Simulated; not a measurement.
# CH₇N₂OY: what the fields show

The calculation's input:

```
crystal:
  periodic: [false, false, false]
  atoms:
    - {symbol: C, position_ang: [-1.349078, -0.754767, 2.163953]}
    - {symbol: O, position_ang: [-0.646073, -0.367736, 1.036341]}
    - {symbol: Y, position_ang: [0.381853, 0.212471, -0.611689]}
    - {symbol: N, position_ang: [1.509808, 2.051457, -0.616539]}
    - {symbol: N, position_ang: [0.367242, -0.998809, -2.396541]}
    - {symbol: H, position_ang: [-1.540186, 0.095593, 2.832770]}
    - {symbol: H, position_ang: [-2.321569, -1.193039, 1.901410]}
    - {symbol: H, position_ang: [-0.796311, -1.508144, 2.741217]}
    - {symbol: H, position_ang: [2.053713, 2.426405, -1.385574]}
    - {symbol: H, position_ang: [1.608802, 2.715864, 0.141867]}
    - {symbol: H, position_ang: [0.844723, -0.799808, -3.268431]}
    - {symbol: H, position_ang: [-0.112944, -1.879507, -2.538793]}
basis:
  gaussian: {orbitals: def2-TZVPP}
hamiltonian: {xc: pbe0, dispersion: d4}
output: {orbitals: {seedname: orbitals}}
```

Launched as:

```sh
dft run in.yaml --threads 4 --pin off --events-out ev --progress --plain --max-ram 10444MiB
```

Geometry: PBE0-D4/def2-TZVP; core potentials replace the inner electrons of Y.

Computed with RKS PBE0-D4/def2-TZVPP.

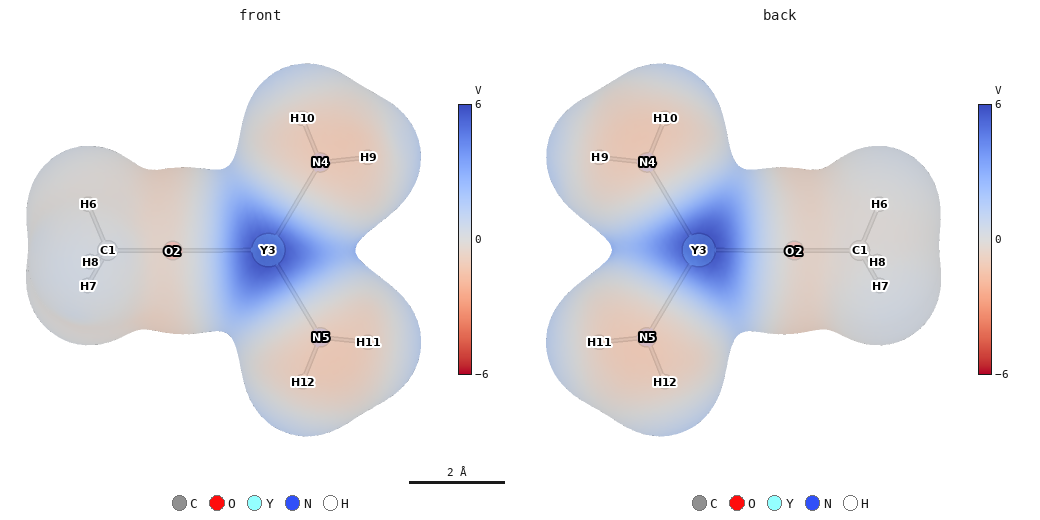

Figure 1. The electrostatic potential painted on the density surface at 0.002 e/bohr³, seen from the front and from behind; the colour scale runs from red (negative) to blue (positive).

**Describe the electrostatic potential map.**

The most negative region (about −1.1 V, or −25 kcal/mol for a unit charge) lies over N4 and N5, the most positive (about +5.7 V, or +131 kcal/mol for a unit charge) over Y3.

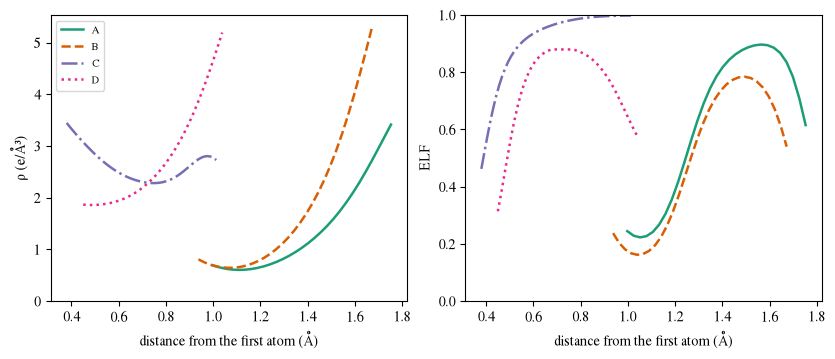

Figure 2. Electron density and ELF along straight lines between neighbouring atoms. The curves leave out the atomic cores.

**Which curve belongs to which contact (C–O, N–H, Y–N and Y–O)? The first atom named is at distance zero.**

Curve A: Y–N (2.16 Å): ρ is about 0.61 e/Å³ halfway; the ELF peaks at about 0.90 in the valence shell of N, 0.6 Å from its nucleus, and drops to about 0.20 between the two atoms (a largely ionic contact). Curve B: Y–O (2.03 Å): ρ is about 0.67 e/Å³ halfway; the ELF peaks at about 0.80 in the valence shell of O, 0.5 Å from its nucleus, and drops to about 0.15 between the two atoms: a largely ionic contact. Curve C: N–H (1.01 Å): the density is about 2.8 e/Å³ at the midpoint; the ELF climbs to about 1 towards the hydrogen, as it does in any bond to H: an ordinary covalent bond to hydrogen. Curve D: C–O (1.38 Å): ρ is about 2.2 e/Å³ halfway, with its minimum of 1.9 e/Å³ about 0.5 Å from C; the ELF peaks at about 0.90 between the atoms: a shared but strongly polarised pair.

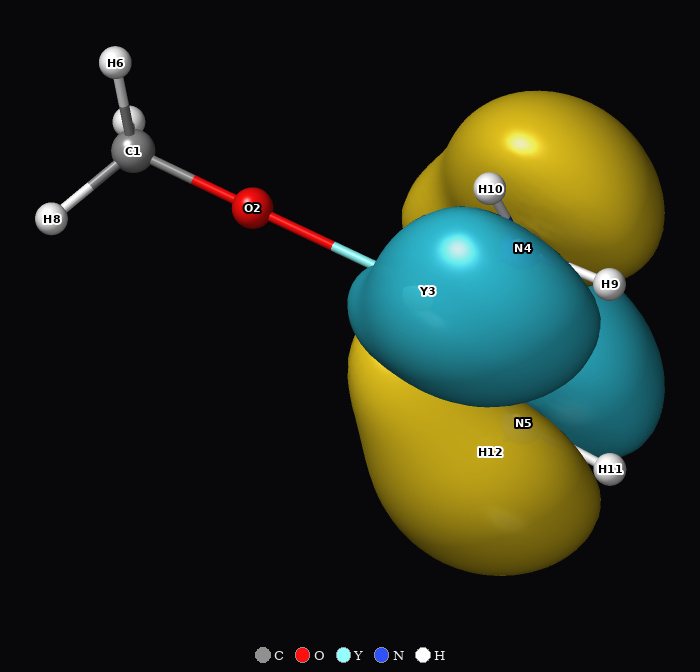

Figure 3. The HOMO−1 at ±0.08 Å⁻³ᐟ² (yellow and cyan are the two phases), seen at an oblique angle.

**Where does this orbital lie, and at what energy?**

Its weight (Hirshfeld) is mainly on N4 (about 35 %), N5 (about 35 %) and Y3 (about 20 %); largely a combination of lone pairs on N4 and N5. Its energy is −6.62 eV.

Timing: a run of the PBE0-D4/def2-TZVPP single point behind this (12 atoms in its input) needed 8.5 s of wall time on 4 threads of AMD EPYC. The host was shared, and the program was a development build.
